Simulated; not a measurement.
## The 3-layer blue phosphorene (AB) under a gate

Aim: charge, voltage and capacitance of the 3-layer blue phosphorene (AB) in a field-effect set-up.

Program: an electronic-structure code. Level of theory: plane-wave DFT, PBE-D3(BJ), built-in PAW. Results are calculated unless marked as measured.

## 1. Starting point

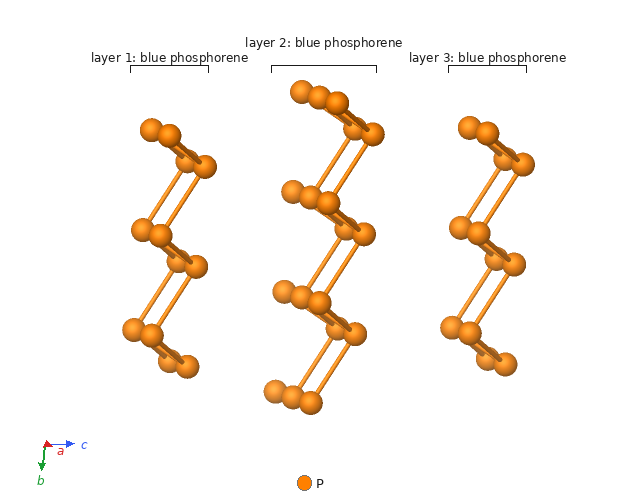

The starting structure, seen from the side, with the c axis across the page (phosphorus orange). 2×3×1 cells are drawn. Bonds to atoms that aren't drawn are left out. Some periodic images of atoms are drawn too.

The cell holds 6 atoms: 6 P. Cell: a = 3.280 Å, b = 3.280 Å, c = 51.220 Å, α = 90.0°, β = 90.0°, γ = 120.0°. Regions: layer 1: blue phosphorene, 2 atoms (2 P); layer 2: blue phosphorene, 2 atoms (2 P); layer 3: blue phosphorene, 2 atoms (2 P). Vacuum lies along c.

## 2. Relaxation

The starting cell is a guess, so the in-plane lattice and the atoms are relaxed first, with the slab cut off from its images along the normal.

Input file input.yaml:

```yaml
crystal:
  lattice:
    - [3.28, 0.0, 0.0]
    - [-1.64, 2.8405633244, 0.0]
    - [0.0, 0.0, 51.2200000002]
  atoms:
    - { symbol: P, position: [0.6666666667, 0.3333333333, 0.4012104647] }
    - { symbol: P, position: [0.3333333333, 0.6666666667, 0.4254197579] }
    - { symbol: P, position: [0.0, 0.0, 0.4878953534] }
    - { symbol: P, position: [0.6666666667, 0.3333333333, 0.5121046466] }
    - { symbol: P, position: [0.6666666667, 0.3333333333, 0.5745802421] }
    - { symbol: P, position: [0.3333333333, 0.6666666667, 0.5987895353] }
  periodic: [true, true, false]
kpoints:
  mp_grid: { grid: [12, 12, 1] }
hamiltonian:
  xc: pbe
  dispersion: d3bj
scf:
  occupations: { method: fermi_dirac, width: 0.05 }
  convergence: { dr2_threshold: 1.0e-09 }
relax:
  f_tol: 0.004
  max_steps: 90
  cell: {}
output:
  write_potential: true
  write_density: true
  volumetric_format: npy
```

Run with:

```
$ dft run input.yaml --threads 4 --pin off --max-ram 12288MiB --backend cpu --events-out ev --progress --plain --runs-dir out
```

Numbers of over 12 decimals in the logs are rounded to 6 here.

Log:

```text
Warning: relax.cell: scf.convergence.dr2_threshold = 1e-9 eV is looser than the 1.48216071421e-10 eV advised for a relaxation that steers and ends on the stress (1e-10 eV for each atom of the cell: 6, times the square of relax.cell.stress_2d_tol = 0.05 N/m over 20.1 Å (the atoms' height at the walk's start and 5 Å past either face), 2.485e-2 GPa, over a crystal's default 0.05). What an SCF threshold leaves in a stress goes as its square root, and in the free energy as the threshold itself, and one threshold admits the most on a small cell: [figures from the program's tests cut] Set scf.convergence.dr2_threshold to 1.48216071421e-10 eV or tighter. [rest of the remark cut]
Engine: dft, aarch64-unknown-linux-gnu
Pseudopotentials: kind: paw
Pseudopotential: P, paw, valence charge 5, recommended cutoff 420 eV (normal), P.paw
Functional definition: PBE
  parameter kappa = 0.804
  parameter beta = 0.066725
  exchange = pbe_x(kappa = kappa, mu = beta*pi^2/3)
  correlation = pbe_c(beta = beta)
Crystal: 6 atoms, lattice volume = 477.219 Å³
Basis set: ecut = 420 eV, 9507 PW (Γ), exchange–correlation on 48×48×720 points (8 copies of the dense FFT grid, shifted against one another)
Bands: 21, of which v1, the nominal top of the filled ones, is band 15 counted from 1 (14 counted from 0)
Symmetry: 6 space group operations
Space group: P3m1 (ITA 156), of the structure as read, at distance tolerance 7.8e-5 Å
k-points: 19 of 144 (time reversal used)
Non-local potential: P, projectors of the file, l = 0: 2, l = 1: 2, l = 2: 2
PAW form: soft (Blöchl's): semilocal exchange-correlation on the pseudo side does not see the compensation charge
PAW one-centre angular grid: P, 110 points (default); XC on 64 Gauss nodes
Initial density: superposition of atomic densities (neutral atoms: chi_scale 0, normalization atom), corrected by the library's trained network
Initial wavefunctions: pseudopotential atomic-orbital guess
Functional: x = pbe(κ = 0.804, μ = 0.219515), c = pbe(β = 0.066725)
SCF iter   1: F=—  HF=-4535.399099 eV  |F-HF|=—  |Δ(HF+E_count)|=         —  Δρ=1.28e-3  dr2=3.57e-2  ethr=1.77e-3  ⟨swp⟩=13.4  Hψ=3813  notcnv=0
preconditioner: auto → LDOS  [insulator: Δε(μ)=0.404 eV  Ē_g=8.744 eV  σ=0.050 eV  W_gap=0.96  n_scr=28 (ndim 8)  ℏωp=9.3 eV  f_vac=0.717  D(μ)=0.12/eV (n_scr^D=2)  ε∞_Penn≈2.1  β→1.0]
SCF iter   2: F=—  HF=-4535.407403 eV  |F-HF|=—  |Δ(HF+E_count)|=   8.30e-3  Δρ=1.39e-3  dr2=8.81e-2  ethr=1.19e-4  ⟨swp⟩=4.6  Hψ=1183  notcnv=0  defer=9
SCF iter   3: F=—  HF=-4535.398113 eV  |F-HF|=—  |Δ(HF+E_count)|=   9.29e-3  Δρ=7.49e-4  dr2=1.88e-2  ethr=1.19e-4  ⟨swp⟩=3.8  Hψ=869  notcnv=0  defer=9
SCF iter   4: F=—  HF=-4535.395697 eV  |F-HF|=—  |Δ(HF+E_count)|=   2.42e-3  Δρ=1.64e-4  dr2=1.06e-3  ethr=6.27e-5  ⟨swp⟩=2.3  Hψ=569  notcnv=0  defer=9
SCF iter   5: F=—  HF=-4535.395609 eV  |F-HF|=—  |Δ(HF+E_count)|=   8.75e-5  Δρ=5.88e-5  dr2=1.50e-4  ethr=3.54e-6  ⟨swp⟩=2.9  Hψ=752  notcnv=0  defer=9
SCF iter   6: F=—  HF=-4535.395595 eV  |F-HF|=—  |Δ(HF+E_count)|=   1.45e-5  Δρ=1.64e-5  dr2=1.41e-5  ethr=5.01e-7  ⟨swp⟩=2.6  Hψ=629  notcnv=0  defer=9
SCF iter   7: F=—  HF=-4535.395592 eV  |F-HF|=—  |Δ(HF+E_count)|=   2.87e-6  Δρ=7.55e-6  dr2=1.90e-6  ethr=4.70e-8  ⟨swp⟩=2.7  Hψ=686  notcnv=0  defer=9
SCF iter   8: F=—  HF=-4535.395541 eV  |F-HF|=—  |Δ(HF+E_count)|=   5.06e-5  Δρ=3.46e-6  dr2=1.22e-6  ethr=6.34e-9  ⟨swp⟩=3.0  Hψ=717  notcnv=0  defer=7
SCF iter   9: F=—  HF=-4535.395541 eV  |F-HF|=—  |Δ(HF+E_count)|=   9.79e-8  Δρ=1.18e-6  dr2=9.50e-8  ethr=4.07e-9  ⟨swp⟩=2.1  Hψ=457  notcnv=0  defer=7
SCF iter  10: F=—  HF=-4535.395541 eV  |F-HF|=—  |Δ(HF+E_count)|=   3.00e-9  Δρ=6.62e-7  dr2=6.05e-9  ethr=3.17e-10  ⟨swp⟩=2.8  Hψ=686  notcnv=0  defer=7
SCF iter  11: F=-4535.395541 eV  HF=-4535.395541 eV  |F-HF|=2.64e-11  |Δ(HF+E_count)|=   2.62e-9  Δρ=1.95e-7  dr2=7.89e-10  ethr=3.33e-12  ⟨swp⟩=9.5  Hψ=3578  notcnv=0
SCF 1 converged in 11 iterations: F = -4535.395541 eV  dr2 = 7.89e-10
  greatest PAW one-centre occupation: 0.821 electrons in one spin orbital (limit 2), on the P atom at site 4 (counted from 0), in its partial waves of l = 0
relax step   1: F+E_penalty+E_count = -4535.39554133 eV  Δ(F+E_penalty+E_count) = +0.000e0 eV  max|allowed force component| = 3.995e-1 eV/Å  Δτ_max = 0.0000 Å  P = -1.787 N/m  Ω = 477.219 Å³  fix = [c, alpha, beta]  reactions: c -0.000 N/m  (11 SCF iters, accepted)
Crystal: 6 atoms, lattice volume = 473.618 Å³
Basis set: ecut = 420 eV, 9447 PW (Γ), exchange–correlation on 48×48×720 points (8 copies of the dense FFT grid, shifted against one another)
Initial density: handed on by an earlier stage of this run
Initial wavefunctions: those handed on with the density
iter 1 solved again at ethr=3.30e-4 eV; its pass at ethr=3.10e-3 eV (dr2=9.90e-2 eV) is discarded
SCF iter   1: F=—  HF=-4535.488446 eV  |F-HF|=—  |Δ(HF+E_count)|=         —  Δρ=6.23e-3  dr2=1.00e-1  ethr=3.30e-4  ⟨swp⟩=2.4  Hψ=4291  notcnv=0  defer=1
preconditioner: auto → Resta (q_TF=auto, 1.723 Å⁻¹)  ε∞=2.1  [insulator: Δε(μ)=0.580 eV  Ē_g=8.792 eV  σ=0.050 eV  W_gap=0.99  n_scr=28 (ndim 8)  ℏωp=9.3 eV  f_vac=0.710  D(μ)=0.02/eV (n_scr^D=0)  ε∞_Penn≈2.1  vacuum switching on, ρ_ref=5.6e-3 e/Å³]
SCF iter   2: F=—  HF=-4535.485428 eV  |F-HF|=—  |Δ(HF+E_count)|=   3.02e-3  Δρ=3.17e-3  dr2=3.17e-2  ethr=3.30e-4  ⟨swp⟩=2.6  Hψ=620  notcnv=0  defer=3
SCF iter   3: F=—  HF=-4535.491322 eV  |F-HF|=—  |Δ(HF+E_count)|=   5.89e-3  Δρ=1.50e-3  dr2=5.16e-2  ethr=1.06e-4  ⟨swp⟩=4.0  Hψ=859  notcnv=0  defer=3
SCF iter   4: F=—  HF=-4535.486362 eV  |F-HF|=—  |Δ(HF+E_count)|=   4.96e-3  Δρ=2.86e-4  dr2=2.53e-3  ethr=1.06e-4  ⟨swp⟩=3.0  Hψ=733  notcnv=0  defer=2
SCF iter   5: F=—  HF=-4535.486162 eV  |F-HF|=—  |Δ(HF+E_count)|=   2.00e-4  Δρ=1.86e-4  dr2=3.63e-4  ethr=8.43e-6  ⟨swp⟩=2.7  Hψ=783  notcnv=0  defer=4
SCF iter   6: F=—  HF=-4535.486194 eV  |F-HF|=—  |Δ(HF+E_count)|=   3.24e-5  Δρ=7.09e-5  dr2=9.13e-5  ethr=1.21e-6  ⟨swp⟩=2.8  Hψ=786  notcnv=0  defer=1
SCF iter   7: F=—  HF=-4535.486184 eV  |F-HF|=—  |Δ(HF+E_count)|=   1.03e-5  Δρ=3.91e-5  dr2=2.41e-5  ethr=3.04e-7  ⟨swp⟩=2.4  Hψ=604  notcnv=0  defer=1
SCF iter   8: F=—  HF=-4535.486182 eV  |F-HF|=—  |Δ(HF+E_count)|=   2.61e-6  Δρ=1.22e-5  dr2=1.24e-6  ethr=8.02e-8  ⟨swp⟩=2.6  Hψ=670  notcnv=0  defer=1
SCF iter   9: F=—  HF=-4535.486137 eV  |F-HF|=—  |Δ(HF+E_count)|=   4.50e-5  Δρ=2.95e-6  dr2=5.02e-8  ethr=4.12e-9  ⟨swp⟩=3.1  Hψ=804  notcnv=0  defer=1
SCF iter  10: F=—  HF=-4535.486137 eV  |F-HF|=—  |Δ(HF+E_count)|=   1.06e-7  Δρ=7.31e-7  dr2=3.62e-9  ethr=1.67e-10  ⟨swp⟩=3.3  Hψ=876  notcnv=0  defer=1
[...]
SCF iter   5: F=—  HF=-4535.498764 eV  |F-HF|=—  |Δ(HF+E_count)|=   6.19e-5  Δρ=1.23e-4  dr2=7.25e-4  ethr=1.05e-6  ⟨swp⟩=3.2  Hψ=835  notcnv=0  defer=2
SCF iter   6: F=—  HF=-4535.498688 eV  |F-HF|=—  |Δ(HF+E_count)|=   7.60e-5  Δρ=2.13e-5  dr2=1.05e-5  ethr=1.05e-6  ⟨swp⟩=2.3  Hψ=590  notcnv=0
SCF iter   7: F=—  HF=-4535.498688 eV  |F-HF|=—  |Δ(HF+E_count)|=   3.66e-7  Δρ=1.58e-5  dr2=8.05e-6  ethr=3.51e-8  ⟨swp⟩=2.9  Hψ=829  notcnv=0
SCF iter   8: F=—  HF=-4535.498687 eV  |F-HF|=—  |Δ(HF+E_count)|=   1.24e-6  Δρ=6.22e-6  dr2=1.87e-7  ethr=2.68e-8  ⟨swp⟩=2.4  Hψ=542  notcnv=0
SCF iter   9: F=—  HF=-4535.498643 eV  |F-HF|=—  |Δ(HF+E_count)|=   4.41e-5  Δρ=2.12e-6  dr2=5.53e-8  ethr=6.23e-10  ⟨swp⟩=3.2  Hψ=893  notcnv=0
SCF iter  10: F=—  HF=-4535.498643 eV  |F-HF|=—  |Δ(HF+E_count)|=   1.93e-9  Δρ=4.85e-7  dr2=2.55e-9  ethr=1.84e-10  ⟨swp⟩=2.8  Hψ=772  notcnv=0
SCF iter  11: F=-4535.498643 eV  HF=-4535.498643 eV  |F-HF|=2.91e-11  |Δ(HF+E_count)|=   1.12e-9  Δρ=8.37e-8  dr2=5.13e-11  ethr=3.33e-12  ⟨swp⟩=11.9  Hψ=3279  notcnv=0
SCF 3 converged in 11 iterations: F = -4535.498643 eV  dr2 = 5.13e-11
relax step   3: F+E_penalty+E_count = -4535.49864302 eV  Δ(F+E_penalty+E_count) = -1.251e-2 eV  max|allowed force component| = 1.490e-1 eV/Å  Δτ_max = 0.1428 Å  P = +0.265 N/m  Ω = 469.859 Å³  energy of the carried Pulay correction = +2.408e-4 eV  fix = [c, alpha, beta]  reactions: c +0.000 N/m  (11 SCF iters, accepted)
[...]
relax step   4: F+E_penalty+E_count = -4535.50640235 eV  Δ(F+E_penalty+E_count) = -7.759e-3 eV  max|allowed force component| = 1.146e-1 eV/Å  Δτ_max = 0.1958 Å  P = -0.357 N/m  Ω = 471.435 Å³  energy of the carried Pulay correction = +1.889e-4 eV  fix = [c, alpha, beta]  reactions: c -0.000 N/m  (11 SCF iters, accepted)
[...]
relax step   5: F+E_penalty+E_count = -4535.50786667 eV  Δ(F+E_penalty+E_count) = -1.464e-3 eV  max|allowed force component| = 1.006e-2 eV/Å  Δτ_max = 0.0225 Å  P = +0.052 N/m  Ω = 469.283 Å³  energy of the carried Pulay correction = +2.597e-4 eV  fix = [c, alpha, beta]  reactions: c +0.000 N/m  (10 SCF iters, accepted)
[...]
relax step   6: F+E_penalty+E_count = -4535.50789213 eV  Δ(F+E_penalty+E_count) = -2.546e-5 eV  max|allowed force component| = 1.985e-3 eV/Å  Δτ_max = 0.0068 Å  P = +0.007 N/m  Ω = 469.509 Å³  energy of the carried Pulay correction = +2.523e-4 eV  fix = [c, alpha, beta]  reactions: c +0.000 N/m  (9 SCF iters, accepted)
Initial wavefunctions: pseudopotential atomic-orbital guess (no wavefunctions were taken with the density)
iter 1 solved again at ethr=1.72e-7 eV; its pass at ethr=3.10e-3 eV (dr2=5.16e-5 eV) is discarded
SCF iter   1: F=—  HF=-4535.507729 eV  |F-HF|=—  |Δ(HF+E_count)|=         —  Δρ=5.83e-6  dr2=1.53e-8  ethr=1.72e-7  ⟨swp⟩=5.8  Hψ=5837  notcnv=0
eigensolver tolerance schedule: the retry pair's looser diagonalisation over-reported the residual by 3376.57 of it (diagonalisation noise at 0.23 of the residual, at the tolerance the schedule requests for it); recorded, not acted on — ethr = c·dr2/N_el stays at c = 1.0e-1
SCF iter   2: F=—  HF=-4535.507681 eV  |F-HF|=—  |Δ(HF+E_count)|=   4.75e-5  Δρ=2.95e-6  dr2=3.81e-9  ethr=5.09e-11  ⟨swp⟩=5.1  Hψ=1383  notcnv=0
SCF iter   3: F=—  HF=-4535.507682 eV  |F-HF|=—  |Δ(HF+E_count)|=   4.32e-8  Δρ=4.64e-7  dr2=3.75e-9  ethr=3.33e-12  ⟨swp⟩=15.9  Hψ=3802  notcnv=0
SCF iter   4: F=-4535.507682 eV  HF=-4535.507682 eV  |F-HF|=4.75e-10  |Δ(HF+E_count)|=  1.33e-10  Δρ=1.92e-7  dr2=6.02e-10  ethr=3.33e-12  ⟨swp⟩=8.4  Hψ=2805  notcnv=0
SCF 7 converged in 4 iterations: F = -4535.507682 eV  dr2 = 6.02e-10
relax step   7: F+E_penalty+E_count = -4535.50768152 eV  Δ(F+E_penalty+E_count) = +2.106e-4 eV  max|allowed force component| = 1.941e-3 eV/Å  Δτ_max = 0.0000 Å  P = -0.000 N/m  Ω = 469.509 Å³  fix = [c, alpha, beta]  reactions: c -0.000 N/m  stress off target by 4.79e-4 N/m on what of the cell is left free  SCF on the basis re-selected at this cell (its energy is not comparable with the rows above)  (4 SCF iters)
basis re-selected at this cell: Δ(F+E_penalty+E_count) = +2.106e-4 eV, ΔP = -0.008 N/m vs the last step (what re-selecting the basis moved, of the pressure what is left beyond the Pulay correction that the steps carried, after the strain that the cell walked since its last selection, with what the two solves' SCF thresholds leave and, on support functions, any second-order correction that the steps lacked; it is no m [...]
WARN: The output density's exchange-correlation potential varies sharply where the density is thin. Do not read a vacuum level from v_tot or v_xc, or from such a field of the output density. On a cell that repeats whose density bears no net charge and no dipole along the vacuum's axis use v_es (v_loc + v_h of the components); under efield.dipole_correction with no amplitude use v_es + v_field, which holds any externa [...]
SCF converged after 4 iterations
Free energy (F): -4535.507682 eV
Harris-Foulkes:  -4535.507682 eV  (|F-HF|=4.75e-10)
Internal energy: -4535.507673 eV  (E = F + TS)
E sigma→0 (E₀):  -4535.507677 eV
Entropy (-TS):   -0.000009 eV (-0.001 meV/atom)
Fermi energy:    -4.956556 eV
--- Per-component energies (eV) ---
  E_band       = -342.719735
  E_kinetic    = 418.468668
  E_local      = -73057.007426  (includes V_loc(G=0)·N_el)
  E_nonlocal   = 204.238276
  E_hartree    = 36249.116928
  E_xc         = -366.607696
  E_vxc        = -361.374280  (∫ρ·V_xc dr)
  E_paw        = -3416.091791  (= ΣΔE_a)
  E_vpaw       = -45.277312  (= ΣTr[D̂ρ^β])
  E_aug_tail   = 0.000020  (compensation charges beyond the density's cutoff)
  E_ewald      = 35434.018160
  E_disp       = -1.642811  (pairwise vdW)
  E_smearing   = -0.000009  (= −TS)
  E_closure    = 0.000000  (closes the sum)
  Σ components = -4535.507682   (vs F -4535.507682, Δ=0.00e0)
--- Forces (eV/Å), atoms counted from 1 ---
  atom   1  P      0.00000000     0.00000000    -0.00101813
  atom   2  P      0.00000000     0.00000000     0.00154907
  atom   3  P      0.00000000     0.00000000    -0.00006226
  atom   4  P      0.00000000     0.00000000    -0.00194003
  atom   5  P      0.00000000     0.00000000     0.00182315
  atom   6  P      0.00000000     0.00000000    -0.00034854
  max |Σ_I F_I| component: 3.25e-6 eV/Å
--- 2D stress c σ (N/m, compression-positive) ---
       -0.000479       0.000000      -0.000000
       -0.000000      -0.000479      -0.000000
       -0.000000      -0.000000      -0.000000
  P = ½ c Tr σ = -0.0005 N/m
--- Band table (eV; the first three rows and the last of 19) ---
  k-point 0: bands = [... 11 lower, -6.2330, -6.2144, -6.2144, -5.6018, -2.2558, -2.2558, -2.2285, -2.1890, ... 2 higher]
  k-point 1: bands = [... 11 lower, -6.5069, -6.4827, -6.4707, -5.5566, -2.5597, -2.4950, -2.4575, -1.9342, ... 2 higher]
  k-point 2: bands = [... 11 lower, -7.0303, -7.0211, -6.3764, -5.4935, -3.2387, -3.1764, -3.1393, -1.3089, ... 2 higher]
  k-point 18: bands = [... 11 lower, -8.0091, -7.9437, -7.9254, -7.6654, -4.1092, -4.0969, -4.0392, -1.4295, ... 2 higher]
  the weakly bound empty levels are not read free of the cell's end (no_gap_told)
--- Relaxed structure (6 steps of the walk, 6 accepted, 1 SCFs on fresh bases) ---
  F+E_penalty+E_count = -4535.50768152 eV   max|allowed force component| = 1.941e-3 eV/Å   (the final SCF, on the basis selected at the relaxed cell)
  cell:  # Å, volume = 469.5091 Å³
    - [3.253396, 0, 0]
    - [-1.626698, 2.817524, 0]
    - [0, 0, 51.2200000002]
  atoms:
    - { symbol: P, position: [0.666667, 0.333333, 0.395297] }
    - { symbol: P, position: [0.333333, 0.666667, 0.419578] }
    - { symbol: P, position: [-3.162827199521151e-17, -1.850371707681667e-17, 0.484420] }
    - { symbol: P, position: [0.666667, 0.333333, 0.508701] }
    - { symbol: P, position: [0.666667, 0.333333, 0.583841] }
    - { symbol: P, position: [0.333333, 0.666667, 0.608163] }
```

Run time: 35 s. Hardware: 4 threads of Arm Neoverse V2, shared host; peak memory 0.76 GiB; 2.3 min of CPU time.

Step by step:

| step | energy less that of the first step (eV) | largest force component (eV/Å) | volume (Å³) |
| --- | --- | --- | --- |
| 1 | 0.0000 | 0.3995 | 477.22 |
| 2 | -0.0906 | 0.1550 | 473.62 |
| 3 | -0.1031 | 0.1490 | 469.86 |
| 4 | -0.1109 | 0.1146 | 471.44 |
| 5 | -0.1123 | 0.0101 | 469.28 |
| 6 | -0.1124 | 0.0020 | 469.51 |
| 7* | -0.1121 | 0.0019 | 469.51 |

Relaxation steps marked * repeat the geometry before them on a plane-wave basis chosen anew for their cell, so energy and pressure can jump there.

Forces are held to the 6 operations that the run works with; a distortion that breaks them can't arise in this run.

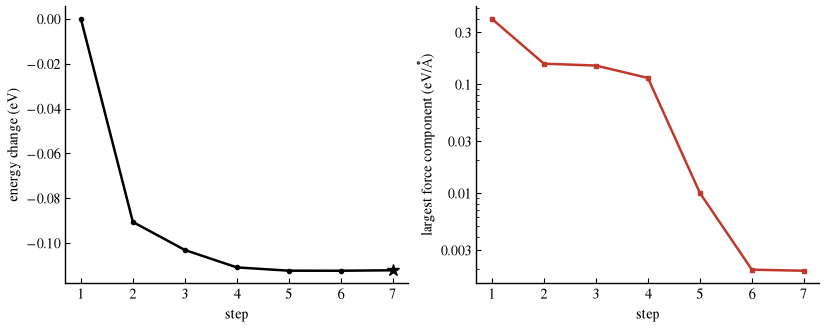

Energy and largest force along the relaxation. Stars mark steps on a basis chosen anew.

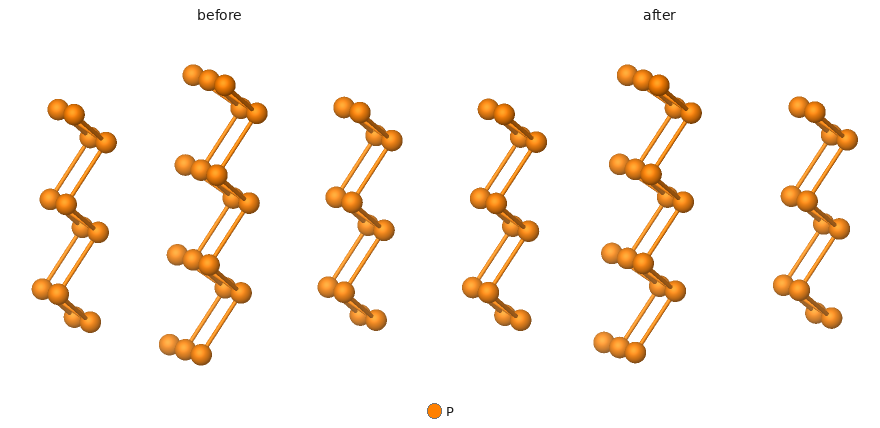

Before and after, at one scale. Bonds to atoms that aren't drawn are left out.

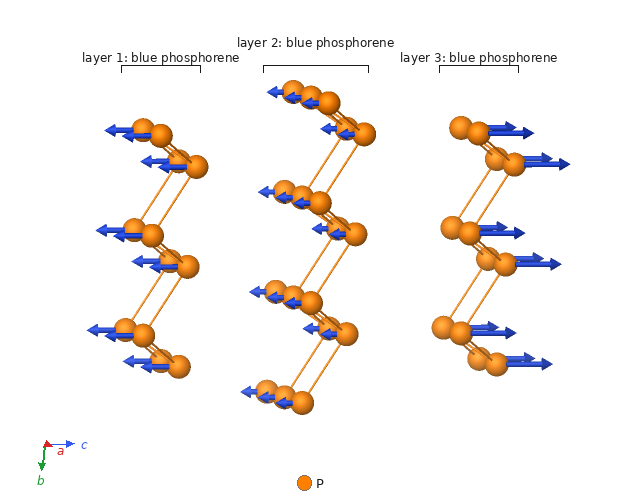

Displacements in the relaxation, exaggerated, measured against the changing cell; the longest in the cell stands for 0.48 Å. Bonds to atoms that aren't drawn are left out. 2×3×1 cells are drawn. Some periodic images of atoms are drawn too.

| cell as run | before | after | change |
| --- | --- | --- | --- |
| a (Å) | 3.280 | 3.253 | -0.8 % |
| b (Å) | 3.280 | 3.253 | -0.8 % |

The atoms that moved most (Å, along periodic axes as changes of fractional coordinates times the final cell, across vacuum about the mean position):

```csv
atom,dx,dy,dz,length
P6,0.000,0.000,0.480,0.480
P5,0.000,0.000,0.474,0.474
P1,0.000,0.000,-0.303,0.303
P2,0.000,0.000,-0.299,0.299
P3,0.000,0.000,-0.178,0.178
P4,0.000,0.000,-0.174,0.174
```

Final coordinates:

```cif
data_structure
_symmetry_space_group_name_H-M 'P 1'
_symmetry_Int_Tables_number 1
_cell_length_a 3.2534
_cell_length_b 3.2534
_cell_length_c 51.2200
_cell_angle_alpha 90.000
_cell_angle_beta 90.000
_cell_angle_gamma 120.000
_cell_volume 469.51
loop_
_atom_site_label
_atom_site_type_symbol
_atom_site_fract_x
_atom_site_fract_y
_atom_site_fract_z
_atom_site_occupancy
P1 P 0.66667 0.33333 0.39530 1
P2 P 0.33333 0.66667 0.41958 1
P3 P 0.00000 0.00000 0.48442 1
P4 P 0.66667 0.33333 0.50870 1
P5 P 0.66667 0.33333 0.58384 1
P6 P 0.33333 0.66667 0.60816 1
```

The lattice constant a goes from 3.280 to 3.253 Å.

(Continued in part 2 of 4.)

[Logs are printed without paths, hosts, clocks, repeated set-up lines and the standing remarks that a program may print on its own settings, such as how far it seeks lower states.]

[Hosts, paths, dates, database ids (printed as entryN), source tags and the programs' standing remarks are cut or masked in the printed files.]

[Maps of the electrostatic potential energy from the program leave out the sawtooth potential of an applied field or a dipole correction, so their vacuum need not be flat; planar profiles and work functions include it.]
